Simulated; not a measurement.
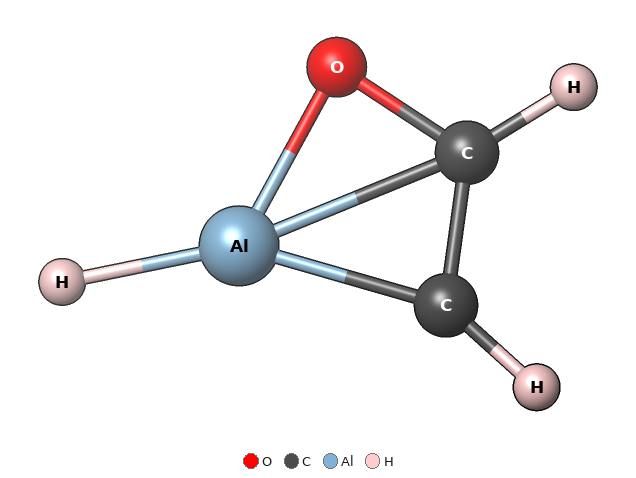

All atoms lie in one plane, which faces the viewer. Computed geometry: PBE0-D4/def2-TZVP optimisation. No frequency run is at hand to confirm it as a minimum.

> List the symmetry elements and name the point group.

It has 1 mirror plane, so the point group is Cs. The group has 2 operations. The geometry is achiral, and symmetry allows a dipole moment.

Timing: the PBE0-D4/def2-TZVP run behind this (7 atoms in its input) took 20 s of wall time on 2 threads of Arm Neoverse V2. The host was shared, so the time is rough. The program was a development build.
